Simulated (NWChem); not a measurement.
# Run report: SnH$_{2}$S$_{2}$F$_{2}$, energy and gradient calculation (part 1 of 2)

SnH$_{2}$S$_{2}$F$_{2}$, SMILES [F][Sn]([F])([SH])[SH], computed with HF/3-21G, RHF (NWChem 7.3.0).

The geometry comes from this level: PBE0-D4/def2-TZVP.

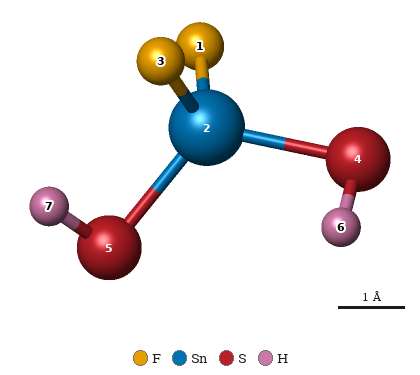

The structure (ball-and-stick view, seen at a tilt; atoms are numbered from 1 in the order of the input). Sticks mark near contacts.

Key numbers

```csv
quantity,value
outcome,converged
total energy,−6986.497414 hartree
basis functions,79
largest force,2.591 eV/Å
HOMO,−11.71 eV
LUMO,1.07 eV
dipole moment,2.59 D
hardware,"1 thread of AMD EPYC (Zen 3), 16 GiB of memory available, shared host"
wall time,14 s
peak memory,0.098 GiB
```

Input
```
START mymol
TITLE "F2H2S2Sn"
memory total 2200 mb

GEOMETRY noautosym nocenter noautoz
 load mymol.xyz
END

BASIS spherical bse
 F library 3-21G
 Sn library 3-21G
 S library 3-21G
 H library 3-21G
END

SCF
 singlet
 rhf
 thresh 1e-08
 maxiter 80
 print medium
END

TASK scf gradient
```

File mymol.xyz
```
7
F2H2S2Sn
F      0.246200    -2.260000     0.562200
Sn     0.078900    -0.394700     0.232400
F      1.629500     0.318000     1.082100
S     -1.928000     0.238900     1.297200
S      0.326700     0.156800    -2.051400
H     -1.920300     1.436500     0.683700
H      1.628300     0.436500    -1.851900
```

Run as:
```bash
nwchem mymol.nw > mymol.out
```

Output
```
Northwest Computational Chemistry Package (NWChem) 7.3.0
             --------------------------------------------------------

           Job information
           ---------------

    nwchem branch   = 7.3.0
    use scalapack   = T
    input           = mymol.nw
    prefix          = mymol.
    data base       = ./mymol.db
    status          = startup
    nproc           =        1

           Memory information
           ------------------

    heap     =     72089596 doubles =      550.0 Mbytes
    stack    =     72089601 doubles =      550.0 Mbytes
    global   =    144179200 doubles =     1100.0 Mbytes (distinct from heap & stack)
    total    =    288358397 doubles =     2200.0 Mbytes
    verify   = yes
    hardfail = no

           Directory information
           ---------------------

  0 permanent = .
  0 scratch   = .

                                NWChem Input Module
                                -------------------

                                     F2H2S2Sn
                                     --------

 Scaling coordinates for geometry "geometry" by  1.889725989
 (inverse scale =  0.529177249)

                             Geometry "geometry" -> ""
                             -------------------------

 Output coordinates in angstroms (scale by  1.889725989 to convert to a.u.)

  No.       Tag          Charge          X              Y              Z
 ---- ---------------- ---------- -------------- -------------- --------------
    1 F                    9.0000     0.24620000    -2.26000000     0.56220000
    2 Sn                  50.0000     0.07890000    -0.39470000     0.23240000
    3 F                    9.0000     1.62950000     0.31800000     1.08210000
    4 S                   16.0000    -1.92800000     0.23890000     1.29720000
    5 S                   16.0000     0.32670000     0.15680000    -2.05140000
    6 H                    1.0000    -1.92030000     1.43650000     0.68370000
    7 H                    1.0000     1.62830000     0.43650000    -1.85190000

      Atomic Mass
      -----------

      F                 18.998400
      Sn               117.901800
      S                 31.972070
      H                  1.007825

 Effective nuclear repulsion energy (a.u.)     785.7572855140

            Nuclear Dipole moment (a.u.)
            ----------------------------
        X                 Y               Z
 ---------------- ---------------- ----------------
    -9.6120912409   -54.8186832575    24.9128246252

            XYZ format geometry
            -------------------
     7
 geometry
 F                     0.24620000    -2.26000000     0.56220000
 Sn                    0.07890000    -0.39470000     0.23240000
 F                     1.62950000     0.31800000     1.08210000
 S                    -1.92800000     0.23890000     1.29720000
 S                     0.32670000     0.15680000    -2.05140000
 H                    -1.92030000     1.43650000     0.68370000
 H                     1.62830000     0.43650000    -1.85190000

 ==============================================================================
                                internuclear distances
 ------------------------------------------------------------------------------
       center one      |      center two      | atomic units |  angstroms
 ------------------------------------------------------------------------------
    2 Sn               |   1 F                |     3.59351  |     1.90160
    3 F                |   2 Sn               |     3.60254  |     1.90638
    4 S                |   2 Sn               |     4.45707  |     2.35858
    5 S                |   2 Sn               |     4.46443  |     2.36248
    6 H                |   4 S                |     2.54285  |     1.34562
    7 H                |   5 S                |     2.54391  |     1.34618
 ------------------------------------------------------------------------------
                         number of included internuclear distances:          6
 ==============================================================================

 ==============================================================================
                                 internuclear angles
 ------------------------------------------------------------------------------
        center 1       |       center 2       |       center 3       |  degrees
 ------------------------------------------------------------------------------
    1 F                |   2 Sn               |   3 F                |   102.58
    1 F                |   2 Sn               |   4 S                |   105.07
    1 F                |   2 Sn               |   5 S                |   112.79
    3 F                |   2 Sn               |   4 S                |   112.98
    3 F                |   2 Sn               |   5 S                |   104.97
    4 S                |   2 Sn               |   5 S                |   117.58
    2 Sn               |   4 S                |   6 H                |    91.63
    2 Sn               |   5 S                |   7 H                |    90.38
 ------------------------------------------------------------------------------
                            number of included internuclear angles:          8
 ==============================================================================

                      Basis "ao basis" -> "" (spherical)
                      -----
  [basis functions not shown]

 Summary of "ao basis" -> "" (spherical)
 ------------------------------------------------------------------------------
       Tag                 Description            Shells   Functions and Types
 ---------------- ------------------------------  ------  ---------------------
 F                           3-21G                   5        9   3s2p
 Sn                          3-21G                  13       31   6s5p2d
 S                           3-21G                   7       13   4s3p
 H                           3-21G                   2        2   2s

                                 NWChem SCF Module
                                 -----------------

                                     F2H2S2Sn

  ao basis        = "ao basis"
  functions       =    79
  atoms           =     7
  closed shells   =    51
  open shells     =     0
  charge          =   0.00
  wavefunction    = RHF
  input vectors   = atomic
  output vectors  = ./mymol.movecs
  use symmetry    = F
  symmetry adapt  = F

 Summary of "ao basis" -> "ao basis" (spherical)
 ------------------------------------------------------------------------------
       Tag                 Description            Shells   Functions and Types
 ---------------- ------------------------------  ------  ---------------------
 F                           3-21G                   5        9   3s2p
 Sn                          3-21G                  13       31   6s5p2d
 S                           3-21G                   7       13   4s3p
 H                           3-21G                   2        2   2s

 Forming initial guess at       0.0s

      Superposition of Atomic Density Guess
      -------------------------------------

 Sum of atomic energies:       -6986.03716241

      Non-variational initial energy
      ------------------------------

 Total energy =   -6986.678472
 1-e energy   =  -11216.873235
 2-e energy   =    3444.437478
 HOMO         =      -0.330109
 LUMO         =      -0.032913

 Starting SCF solution at       0.3s

 ----------------------------------------------
         Quadratically convergent ROHF

 Convergence threshold     :          1.000E-08
 Maximum no. of iterations :           80
 Final Fock-matrix accuracy:          1.000E-10
 ----------------------------------------------

              iter       energy          gnorm     gmax       time
             ----- ------------------- --------- --------- --------
                 1    -6986.3861622425  1.31D+00  3.59D-01      0.8
                 2    -6986.4882987926  3.48D-01  9.64D-02      1.7
                 3    -6986.4973137025  2.45D-02  5.77D-03      2.8
                 4    -6986.4974140656  5.38D-04  1.56D-04      4.4
                 5    -6986.4974141250  1.23D-07  3.65D-08      7.5
                 6    -6986.4974141250  2.98D-10  7.61D-11      9.7

       Final RHF  results
       ------------------

         Total SCF energy =  -6986.497414125031
      One-electron energy = -11211.325394229796
      Two-electron energy =   3439.070694590730
 Nuclear repulsion energy =    785.757285514034

        Time for solution =      9.3s

             Final eigenvalues
             -----------------

              1
    1 *********
    2 -156.3473
    3 -145.4932
    4 -145.4931
    5 -145.4931
    6  -91.3596
    7  -91.3588
    8  -31.6543
    9  -27.0298
   10  -27.0291
   11  -27.0289
   12  -26.1255
   13  -26.1210
   14  -19.1967
   15  -19.1967
   16  -19.1964
   17  -19.1961
   18  -19.1956
   19   -8.9603
   20   -8.9593
   21   -6.6345
   22   -6.6336
   23   -6.6330
   24   -6.6320
   25   -6.6297
   26   -6.6287
   27   -5.6670
   28   -4.0537
   29   -4.0504
   30   -4.0488
   31   -1.5926
   32   -1.5750
   33   -1.5404
   34   -1.5339
   35   -1.5319
   36   -1.4949
   37   -1.4619
   38   -1.0333
   39   -1.0163
   40   -0.7034
   41   -0.6304
   42   -0.6235
   43   -0.6215
   44   -0.6006
   45   -0.5901
   46   -0.5841
   47   -0.5731
   48   -0.5076
   49   -0.4619
   50   -0.4330
   51   -0.4304
   52    0.0393
   53    0.1221
   54    0.1350
   55    0.1361
   56    0.1611
   57    0.1815
   58    0.3324
   59    0.3553
   60    0.4130
   61    0.4157

                       ROHF Final Molecular Orbital Analysis
                       -------------------------------------

 Vector   36  Occ=2.000000D+00  E=-1.494883D+00
              MO Center=  5.7D-01, -6.5D-01,  5.6D-01, r^2= 1.9D+00
   Bfn.  Coefficient  Atom+Function         Bfn.  Coefficient  Atom+Function
  ----- ------------  ---------------      ----- ------------  ---------------
    46      0.441465  3 F  s                 38      0.431549  2 Sn d  0
    39      0.416997  2 Sn d  1               6      0.403442  1 F  s
    36     -0.299105  2 Sn d -2              40      0.214108  2 Sn d  2
    33     -0.151722  2 Sn d  0

 Vector   37  Occ=2.000000D+00  E=-1.461879D+00
              MO Center=  5.0D-01, -8.0D-01,  5.3D-01, r^2= 2.0D+00
   Bfn.  Coefficient  Atom+Function         Bfn.  Coefficient  Atom+Function
  ----- ------------  ---------------      ----- ------------  ---------------
    40      0.544411  2 Sn d  2               6      0.466518  1 F  s
    46     -0.412055  3 F  s                 36      0.275448  2 Sn d -2
    37      0.243842  2 Sn d -1              39     -0.239243  2 Sn d  1
    35     -0.191201  2 Sn d  2

 Vector   38  Occ=2.000000D+00  E=-1.033261D+00
              MO Center= -5.1D-01,  2.8D-01, -4.4D-01, r^2= 4.4D+00
   Bfn.  Coefficient  Atom+Function         Bfn.  Coefficient  Atom+Function
  ----- ------------  ---------------      ----- ------------  ---------------
    72      0.378891  5 S  s                 59      0.349514  4 S  s
    68      0.326601  5 S  s                 55      0.304406  4 S  s
    64     -0.283750  5 S  s                 51     -0.264043  4 S  s
    23     -0.155936  2 Sn s

 Vector   39  Occ=2.000000D+00  E=-1.016253D+00
              MO Center= -6.6D-01,  3.2D-01, -2.8D-01, r^2= 4.7D+00
   Bfn.  Coefficient  Atom+Function         Bfn.  Coefficient  Atom+Function
  ----- ------------  ---------------      ----- ------------  ---------------
    59      0.379067  4 S  s                 72     -0.354627  5 S  s
    55      0.344140  4 S  s                 68     -0.321996  5 S  s
    51     -0.293135  4 S  s                 64      0.274525  5 S  s

 Vector   40  Occ=2.000000D+00  E=-7.034251D-01
              MO Center=  4.4D-01, -5.8D-01,  4.8D-01, r^2= 3.9D+00
   Bfn.  Coefficient  Atom+Function         Bfn.  Coefficient  Atom+Function
  ----- ------------  ---------------      ----- ------------  ---------------
    23      0.451159  2 Sn s                  8     -0.274131  1 F  py
     4     -0.246272  1 F  py                19     -0.230396  2 Sn s
    47      0.229076  3 F  px                43      0.204366  3 F  px
```
